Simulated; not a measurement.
**CH4ClFN2Sn: molecular dynamics (part 1 of 4)**

- system: CH4ClFN2Sn
- method: RKS PBE0-D4/def2-SVP

It belongs to a series of runs on one base structure; here: dynamics from the highest image of the converged band. Figures and captions count atoms from 1; the log counts them from 0 in places.

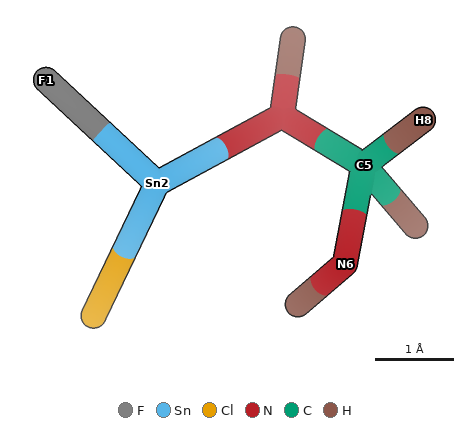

Fig. 1: The structure as given in the input (stick view, seen on its broad side; atoms are numbered from 1 in the order of the input). Sticks mark near contacts. Bond lengths as drawn: Cl–Sn 2.40 Å, C–H 1.11 to 1.20 Å, C–N 1.35 to 1.40 Å, F–Sn 1.95 Å, H–N 1.02 to 1.03 Å and N–Sn 2.19 Å.

## Results in brief

```tsv
quantity	value
outcome	finished
mean temperature over the second half	1036 K
trajectory	158 steps, 79 fs
ensemble	nve
temperature in the input	300.0 K
time step	0.5 fs
potential energy (last step)	−25133.3991 eV
mean-field energy (last step)	−25133.1700 eV
largest force (length of the vector) (last step)	2.028 eV/Å
hardware	2 threads of Intel Xeon (Sapphire Rapids), 16 GiB of memory available, shared host
wall time	8.7 min (CPU time 17 min)
peak memory	0.35 GiB
```

## Remarks

So short a trajectory is not equilibrated.

## The input
```yaml
crystal:
  periodic: [false, false, false]
  atoms:
    - { symbol: F, position_ang: [-1.101585, -2.938474, 0.780958] }
    - { symbol: Sn, position_ang: [0.102414, -1.402357, 0.840607] }
    - { symbol: Cl, position_ang: [1.955855, -2.200342, -0.453628] }
    - { symbol: "N", position_ang: [-0.805979, 0.012277, -0.563182] }
    - { symbol: C, position_ang: [-0.296091, 1.156791, -0.047515] }
    - { symbol: "N", position_ang: [0.949784, 1.072666, 0.586772] }
    - { symbol: H, position_ang: [-1.776926, 0.04785, -0.871273] }
    - { symbol: H, position_ang: [-0.971779, 1.914394, 0.389722] }
    - { symbol: H, position_ang: [0.470256, 1.827996, -0.682756] }
    - { symbol: H, position_ang: [1.557352, 0.458098, 0.023194] }
basis:
  gaussian: { orbitals: def2-SVP }
hamiltonian:
  xc: pbe0
  dispersion: d4
md:
  timestep: 0.5
  n_steps: 158
  ensemble: nve
  temperature: 300.0
  initial_velocities: maxwell_boltzmann
  seed: 12214
```

Launched with:
```bash
dft run input.yaml --threads 2 --pin off --max-ram 3072MiB --backend cpu --events-out ev --progress --plain --runs-dir out
```

## Output
```
Engine: dft, x86_64-unknown-linux-gnu
Functional definition: PBE0
  parameter a = 0.25
  parameter kappa = 0.804
  parameter beta = 0.06672455060314922
  exchange = (1 - a)*pbe_x(kappa = kappa, mu = beta*pi^2/3) + a*exact_x
  correlation = pbe_c(beta = beta)
1391 factors; integrals over basis functions are off by at most 4.5e-4 eV
mean field evaluation 1: about -25120.8155 eV, gradient 6.8e1 eV
mean field evaluation 2: about -25089.8376 eV, gradient 1.3e2 eV
mean field evaluation 4: about -25131.2818 eV, gradient 1.6e1 eV
mean field evaluation 8: about -25131.9122 eV, gradient 1.3e-1 eV
mean field evaluation 16: about -25131.9808 eV, gradient 1.4e-4 eV
mean field -25131.98075378 eV, -923.5832576329 hartree, gradient 3.1e-5 eV, S^2 0.000000; 0 other end points of the search recorded, 0 dependent functions left out
the calculation of the forces begins
reference -25131.98078256 eV, -923.5832586905 hartree; 36, 36 occupied and 84, 84 virtual orbitals, 1391 factors
md step     0: t =     0.00 fs  T =   300.0 K  F+E_penalty+E_count = -25132.21798528 eV  E_kin = 0.310224 eV  conserved = -25131.90776128 eV  (31 SCF iters)
these checks for a lower state are left out or cut short: starts, cluster_reference, orbital_swaps, neighbouring_geometries, increment
1391 factors; integrals over basis functions are off by at most 4.3e-4 eV
mean field -25131.97817994 eV, -923.5831630460 hartree, gradient 1.0e-5 eV, S^2 0.000000; 0 other end points of the search recorded, 0 dependent functions left out
the calculation of the forces begins
reference -25131.97820871 eV, -923.5831641033 hartree; 36, 36 occupied and 84, 84 virtual orbitals, 1391 factors
md step     1: t =     0.50 fs  T =   297.5 K  F+E_penalty+E_count = -25132.21536552 eV  E_kin = 0.307648 eV  conserved = -25131.90771783 eV  (37 SCF iters)
[... from here on the SCF iterations and repeated set-up lines of each step are left out, up to the last step ...]
md step     2: t =     1.00 fs  T =   289.7 K  F+E_penalty+E_count = -25132.20720638 eV  E_kin = 0.299608 eV  conserved = -25131.90759858 eV  (37 SCF iters)
md step     3: t =     1.50 fs  T =   278.4 K  F+E_penalty+E_count = -25132.19534614 eV  E_kin = 0.287896 eV  conserved = -25131.90745006 eV  (29 SCF iters)
md step     4: t =     2.00 fs  T =   265.7 K  F+E_penalty+E_count = -25132.18207631 eV  E_kin = 0.274744 eV  conserved = -25131.90733266 eV  (28 SCF iters)
md step     5: t =     2.50 fs  T =   253.3 K  F+E_penalty+E_count = -25132.16920961 eV  E_kin = 0.261920 eV  conserved = -25131.90729009 eV  (29 SCF iters)
md step     6: t =     3.00 fs  T =   241.9 K  F+E_penalty+E_count = -25132.15742513 eV  E_kin = 0.250103 eV  conserved = -25131.90732193 eV  (28 SCF iters)
md step     7: t =     3.50 fs  T =   231.0 K  F+E_penalty+E_count = -25132.14626799 eV  E_kin = 0.238881 eV  conserved = -25131.90738725 eV  (29 SCF iters)
md step     8: t =     4.00 fs  T =   219.8 K  F+E_penalty+E_count = -25132.13475671 eV  E_kin = 0.227323 eV  conserved = -25131.90743324 eV  (29 SCF iters)
md step     9: t =     4.50 fs  T =   207.7 K  F+E_penalty+E_count = -25132.12218841 eV  E_kin = 0.214764 eV  conserved = -25131.90742432 eV  (29 SCF iters)
md step    10: t =     5.00 fs  T =   194.7 K  F+E_penalty+E_count = -25132.10869323 eV  E_kin = 0.201337 eV  conserved = -25131.90735648 eV  (29 SCF iters)
md step    11: t =     5.50 fs  T =   181.9 K  F+E_penalty+E_count = -25132.09531638 eV  E_kin = 0.188065 eV  conserved = -25131.90725161 eV  (29 SCF iters)
md step    12: t =     6.00 fs  T =   170.7 K  F+E_penalty+E_count = -25132.08368981 eV  E_kin = 0.176546 eV  conserved = -25131.90714396 eV  (30 SCF iters)
md step    13: t =     6.50 fs  T =   162.9 K  F+E_penalty+E_count = -25132.07549986 eV  E_kin = 0.168434 eV  conserved = -25131.90706628 eV  (30 SCF iters)
md step    14: t =     7.00 fs  T =   159.5 K  F+E_penalty+E_count = -25132.07196739 eV  E_kin = 0.164927 eV  conserved = -25131.90704041 eV  (29 SCF iters)
md step    15: t =     7.50 fs  T =   160.9 K  F+E_penalty+E_count = -25132.07349539 eV  E_kin = 0.166422 eV  conserved = -25131.90707310 eV  (29 SCF iters)
md step    16: t =     8.00 fs  T =   166.7 K  F+E_penalty+E_count = -25132.07956726 eV  E_kin = 0.172414 eV  conserved = -25131.90715345 eV  (29 SCF iters)
md step    17: t =     8.50 fs  T =   175.7 K  F+E_penalty+E_count = -25132.08892611 eV  E_kin = 0.181672 eV  conserved = -25131.90725459 eV  (30 SCF iters)
md step    18: t =     9.00 fs  T =   186.3 K  F+E_penalty+E_count = -25132.10000181 eV  E_kin = 0.192661 eV  conserved = -25131.90734084 eV  (30 SCF iters)
md step    19: t =     9.50 fs  T =   197.4 K  F+E_penalty+E_count = -25132.11146926 eV  E_kin = 0.204089 eV  conserved = -25131.90738061 eV  (30 SCF iters)
md step    20: t =    10.00 fs  T =   208.3 K  F+E_penalty+E_count = -25132.12273049 eV  E_kin = 0.215368 eV  conserved = -25131.90736259 eV  (32 SCF iters)
md step    21: t =    10.50 fs  T =   219.3 K  F+E_penalty+E_count = -25132.13407335 eV  E_kin = 0.226767 eV  conserved = -25131.90730675 eV  (29 SCF iters)
md step    22: t =    11.00 fs  T =   231.2 K  F+E_penalty+E_count = -25132.14635767 eV  E_kin = 0.239101 eV  conserved = -25131.90725671 eV  (30 SCF iters)
md step    23: t =    11.50 fs  T =   244.8 K  F+E_penalty+E_count = -25132.16034773 eV  E_kin = 0.253093 eV  conserved = -25131.90725504 eV  (29 SCF iters)
md step    24: t =    12.00 fs  T =   259.9 K  F+E_penalty+E_count = -25132.17607630 eV  E_kin = 0.268762 eV  conserved = -25131.90731398 eV  (30 SCF iters)
md step    25: t =    12.50 fs  T =   275.9 K  F+E_penalty+E_count = -25132.19266461 eV  E_kin = 0.285258 eV  conserved = -25131.90740631 eV  (37 SCF iters)
md step    26: t =    13.00 fs  T =   291.3 K  F+E_penalty+E_count = -25132.20872512 eV  E_kin = 0.301239 eV  conserved = -25131.90748562 eV  (36 SCF iters)
md step    27: t =    13.50 fs  T =   305.2 K  F+E_penalty+E_count = -25132.22306707 eV  E_kin = 0.315552 eV  conserved = -25131.90751498 eV  (36 SCF iters)
md step    28: t =    14.00 fs  T =   317.0 K  F+E_penalty+E_count = -25132.23526812 eV  E_kin = 0.327783 eV  conserved = -25131.90748493 eV  (38 SCF iters)
md step    29: t =    14.50 fs  T =   327.3 K  F+E_penalty+E_count = -25132.24583197 eV  E_kin = 0.338419 eV  conserved = -25131.90741325 eV  (36 SCF iters)
md step    30: t =    15.00 fs  T =   337.1 K  F+E_penalty+E_count = -25132.25593263 eV  E_kin = 0.348602 eV  conserved = -25131.90733018 eV  (36 SCF iters)
md step    31: t =    15.50 fs  T =   347.8 K  F+E_penalty+E_count = -25132.26694123 eV  E_kin = 0.359674 eV  conserved = -25131.90726693 eV  (37 SCF iters, 3 dispersion substeps)
md step    32: t =    16.00 fs  T =   360.4 K  F+E_penalty+E_count = -25132.27994107 eV  E_kin = 0.372696 eV  conserved = -25131.90724487 eV  (37 SCF iters, 3 dispersion substeps)
md step    33: t =    16.50 fs  T =   375.3 K  F+E_penalty+E_count = -25132.29538419 eV  E_kin = 0.388112 eV  conserved = -25131.90727201 eV  (37 SCF iters)
md step    34: t =    17.00 fs  T =   392.3 K  F+E_penalty+E_count = -25132.31296380 eV  E_kin = 0.405622 eV  conserved = -25131.90734137 eV  (37 SCF iters)
md step    35: t =    17.50 fs  T =   410.3 K  F+E_penalty+E_count = -25132.33173270 eV  E_kin = 0.424301 eV  conserved = -25131.90743135 eV  (38 SCF iters, 3 dispersion substeps)
md step    36: t =    18.00 fs  T =   428.3 K  F+E_penalty+E_count = -25132.35045267 eV  E_kin = 0.442943 eV  conserved = -25131.90750976 eV  (38 SCF iters, 3 dispersion substeps)
md step    37: t =    18.50 fs  T =   445.4 K  F+E_penalty+E_count = -25132.36809401 eV  E_kin = 0.460548 eV  conserved = -25131.90754563 eV  (37 SCF iters, 3 dispersion substeps)
md step    38: t =    19.00 fs  T =   461.1 K  F+E_penalty+E_count = -25132.38430420 eV  E_kin = 0.476779 eV  conserved = -25131.90752493 eV  (37 SCF iters, 3 dispersion substeps)
md step    39: t =    19.50 fs  T =   475.9 K  F+E_penalty+E_count = -25132.39959765 eV  E_kin = 0.492133 eV  conserved = -25131.90746432 eV  (34 SCF iters, 3 dispersion substeps)
md step    40: t =    20.00 fs  T =   490.9 K  F+E_penalty+E_count = -25132.41507082 eV  E_kin = 0.507661 eV  conserved = -25131.90741023 eV  (37 SCF iters, 3 dispersion substeps)
md step    41: t =    20.50 fs  T =   507.0 K  F+E_penalty+E_count = -25132.43168233 eV  E_kin = 0.524268 eV  conserved = -25131.90741391 eV  (38 SCF iters, 3 dispersion substeps)
md step    42: t =    21.00 fs  T =   524.1 K  F+E_penalty+E_count = -25132.44946845 eV  E_kin = 0.541970 eV  conserved = -25131.90749864 eV  (36 SCF iters, 3 dispersion substeps)
md step    43: t =    21.50 fs  T =   541.1 K  F+E_penalty+E_count = -25132.46719479 eV  E_kin = 0.559554 eV  conserved = -25131.90764116 eV  (37 SCF iters, 3 dispersion substeps)
md step    44: t =    22.00 fs  T =   556.0 K  F+E_penalty+E_count = -25132.48271229 eV  E_kin = 0.574928 eV  conserved = -25131.90778478 eV  (38 SCF iters, 3 dispersion substeps)
md step    45: t =    22.50 fs  T =   566.6 K  F+E_penalty+E_count = -25132.49381817 eV  E_kin = 0.585944 eV  conserved = -25131.90787407 eV  (39 SCF iters, 3 dispersion substeps)
md step    46: t =    23.00 fs  T =   571.7 K  F+E_penalty+E_count = -25132.49911265 eV  E_kin = 0.591230 eV  conserved = -25131.90788293 eV  (39 SCF iters, 3 dispersion substeps)
md step    47: t =    23.50 fs  T =   571.1 K  F+E_penalty+E_count = -25132.49842218 eV  E_kin = 0.590601 eV  conserved = -25131.90782103 eV  (39 SCF iters, 3 dispersion substeps)
md step    48: t =    24.00 fs  T =   565.7 K  F+E_penalty+E_count = -25132.49267870 eV  E_kin = 0.584959 eV  conserved = -25131.90771999 eV  (38 SCF iters, 3 dispersion substeps)
md step    49: t =    24.50 fs  T =   556.8 K  F+E_penalty+E_count = -25132.48343702 eV  E_kin = 0.575820 eV  conserved = -25131.90761696 eV  (38 SCF iters, 3 dispersion substeps)
md step    50: t =    25.00 fs  T =   546.1 K  F+E_penalty+E_count = -25132.47230018 eV  E_kin = 0.564760 eV  conserved = -25131.90753969 eV  (38 SCF iters, 3 dispersion substeps)
md step    51: t =    25.50 fs  T =   534.8 K  F+E_penalty+E_count = -25132.46047762 eV  E_kin = 0.552977 eV  conserved = -25131.90750054 eV  (38 SCF iters, 3 dispersion substeps)
md step    52: t =    26.00 fs  T =   523.3 K  F+E_penalty+E_count = -25132.44858369 eV  E_kin = 0.541088 eV  conserved = -25131.90749586 eV  (37 SCF iters, 3 dispersion substeps)
md step    53: t =    26.50 fs  T =   511.7 K  F+E_penalty+E_count = -25132.43669308 eV  E_kin = 0.529185 eV  conserved = -25131.90750841 eV  (38 SCF iters, 3 dispersion substeps)
md step    54: t =    27.00 fs  T =   500.1 K  F+E_penalty+E_count = -25132.42461241 eV  E_kin = 0.517100 eV  conserved = -25131.90751280 eV  (37 SCF iters, 3 dispersion substeps)
md step    55: t =    27.50 fs  T =   488.2 K  F+E_penalty+E_count = -25132.41228621 eV  E_kin = 0.504804 eV  conserved = -25131.90748243 eV  (38 SCF iters, 3 dispersion substeps)
md step    56: t =    28.00 fs  T =   476.6 K  F+E_penalty+E_count = -25132.40021491 eV  E_kin = 0.492815 eV  conserved = -25131.90740001 eV  (38 SCF iters, 3 dispersion substeps)
md step    57: t =    28.50 fs  T =   466.5 K  F+E_penalty+E_count = -25132.38971109 eV  E_kin = 0.482440 eV  conserved = -25131.90727073 eV  (33 SCF iters, 3 dispersion substeps)
md step    58: t =    29.00 fs  T =   460.0 K  F+E_penalty+E_count = -25132.38280340 eV  E_kin = 0.475675 eV  conserved = -25131.90712811 eV  (38 SCF iters, 3 dispersion substeps)
md step    59: t =    29.50 fs  T =   459.0 K  F+E_penalty+E_count = -25132.38170420 eV  E_kin = 0.474678 eV  conserved = -25131.90702575 eV  (38 SCF iters, 3 dispersion substeps)
md step    60: t =    30.00 fs  T =   465.1 K  F+E_penalty+E_count = -25132.38799170 eV  E_kin = 0.480983 eV  conserved = -25131.90700905 eV  (38 SCF iters, 3 dispersion substeps)
md step    61: t =    30.50 fs  T =   478.5 K  F+E_penalty+E_count = -25132.40191831 eV  E_kin = 0.494830 eV  conserved = -25131.90708782 eV  (37 SCF iters, 3 dispersion substeps)
md step    62: t =    31.00 fs  T =   498.1 K  F+E_penalty+E_count = -25132.42226869 eV  E_kin = 0.515041 eV  conserved = -25131.90722744 eV  (37 SCF iters, 3 dispersion substeps)
md step    63: t =    31.50 fs  T =   521.7 K  F+E_penalty+E_count = -25132.44689170 eV  E_kin = 0.539524 eV  conserved = -25131.90736791 eV  (38 SCF iters, 3 dispersion substeps)
md step    64: t =    32.00 fs  T =   547.5 K  F+E_penalty+E_count = -25132.47361046 eV  E_kin = 0.566152 eV  conserved = -25131.90745884 eV  (39 SCF iters, 3 dispersion substeps)
md step    65: t =    32.50 fs  T =   574.0 K  F+E_penalty+E_count = -25132.50100679 eV  E_kin = 0.593525 eV  conserved = -25131.90748154 eV  (38 SCF iters, 3 dispersion substeps)
md step    66: t =    33.00 fs  T =   600.8 K  F+E_penalty+E_count = -25132.52872836 eV  E_kin = 0.621278 eV  conserved = -25131.90745037 eV  (38 SCF iters, 3 dispersion substeps)
md step    67: t =    33.50 fs  T =   628.5 K  F+E_penalty+E_count = -25132.55727538 eV  E_kin = 0.649874 eV  conserved = -25131.90740088 eV  (39 SCF iters, 3 dispersion substeps)
md step    68: t =    34.00 fs  T =   657.7 K  F+E_penalty+E_count = -25132.58745329 eV  E_kin = 0.680082 eV  conserved = -25131.90737148 eV  (39 SCF iters, 3 dispersion substeps)
md step    69: t =    34.50 fs  T =   688.9 K  F+E_penalty+E_count = -25132.61975953 eV  E_kin = 0.712369 eV  conserved = -25131.90739090 eV  (39 SCF iters, 3 dispersion substeps)
md step    70: t =    35.00 fs  T =   721.8 K  F+E_penalty+E_count = -25132.65391922 eV  E_kin = 0.746448 eV  conserved = -25131.90747085 eV  (39 SCF iters, 3 dispersion substeps)
md step    71: t =    35.50 fs  T =   755.4 K  F+E_penalty+E_count = -25132.68870163 eV  E_kin = 0.781100 eV  conserved = -25131.90760145 eV  (39 SCF iters, 3 dispersion substeps)
md step    72: t =    36.00 fs  T =   787.5 K  F+E_penalty+E_count = -25132.72207365 eV  E_kin = 0.814320 eV  conserved = -25131.90775364 eV  (38 SCF iters, 3 dispersion substeps)
md step    73: t =    36.50 fs  T =   816.0 K  F+E_penalty+E_count = -25132.75166151 eV  E_kin = 0.843776 eV  conserved = -25131.90788554 eV  (38 SCF iters, 3 dispersion substeps)
md step    74: t =    37.00 fs  T =   838.9 K  F+E_penalty+E_count = -25132.77541062 eV  E_kin = 0.867455 eV  conserved = -25131.90795523 eV  (38 SCF iters, 3 dispersion substeps)
md step    75: t =    37.50 fs  T =   855.2 K  F+E_penalty+E_count = -25132.79223617 eV  E_kin = 0.884298 eV  conserved = -25131.90793807 eV  (33 SCF iters, 3 dispersion substeps)
md step    76: t =    38.00 fs  T =   865.1 K  F+E_penalty+E_count = -25132.80239227 eV  E_kin = 0.894549 eV  conserved = -25131.90784349 eV  (38 SCF iters, 3 dispersion substeps)
md step    77: t =    38.50 fs  T =   870.0 K  F+E_penalty+E_count = -25132.80732456 eV  E_kin = 0.899609 eV  conserved = -25131.90771518 eV  (39 SCF iters, 3 dispersion substeps)
md step    78: t =    39.00 fs  T =   871.7 K  F+E_penalty+E_count = -25132.80899776 eV  E_kin = 0.901386 eV  conserved = -25131.90761169 eV  (39 SCF iters, 3 dispersion substeps)
md step    79: t =    39.50 fs  T =   871.7 K  F+E_penalty+E_count = -25132.80900735 eV  E_kin = 0.901434 eV  conserved = -25131.90757340 eV  (39 SCF iters, 3 dispersion substeps)
md step    80: t =    40.00 fs  T =   870.7 K  F+E_penalty+E_count = -25132.80797667 eV  E_kin = 0.900379 eV  conserved = -25131.90759733 eV  (39 SCF iters, 3 dispersion substeps)
md step    81: t =    40.50 fs  T =   868.4 K  F+E_penalty+E_count = -25132.80559289 eV  E_kin = 0.897948 eV  conserved = -25131.90764470 eV  (39 SCF iters, 3 dispersion substeps)
md step    82: t =    41.00 fs  T =   864.1 K  F+E_penalty+E_count = -25132.80119312 eV  E_kin = 0.893526 eV  conserved = -25131.90766713 eV  (39 SCF iters, 3 dispersion substeps)
md step    83: t =    41.50 fs  T =   857.6 K  F+E_penalty+E_count = -25132.79448574 eV  E_kin = 0.886848 eV  conserved = -25131.90763817 eV  (38 SCF iters, 3 dispersion substeps)
md step    84: t =    42.00 fs  T =   849.5 K  F+E_penalty+E_count = -25132.78597004 eV  E_kin = 0.878409 eV  conserved = -25131.90756109 eV  (38 SCF iters, 3 dispersion substeps)
md step    85: t =    42.50 fs  T =   840.8 K  F+E_penalty+E_count = -25132.77690233 eV  E_kin = 0.869443 eV  conserved = -25131.90745966 eV  (37 SCF iters, 3 dispersion substeps)
md step    86: t =    43.00 fs  T =   833.2 K  F+E_penalty+E_count = -25132.76892644 eV  E_kin = 0.861561 eV  conserved = -25131.90736512 eV  (37 SCF iters, 3 dispersion substeps)
md step    87: t =    43.50 fs  T =   828.1 K  F+E_penalty+E_count = -25132.76359000 eV  E_kin = 0.856288 eV  conserved = -25131.90730199 eV  (37 SCF iters, 3 dispersion substeps)
md step    88: t =    44.00 fs  T =   826.5 K  F+E_penalty+E_count = -25132.76194808 eV  E_kin = 0.854665 eV  conserved = -25131.90728288 eV  (37 SCF iters, 3 dispersion substeps)
```
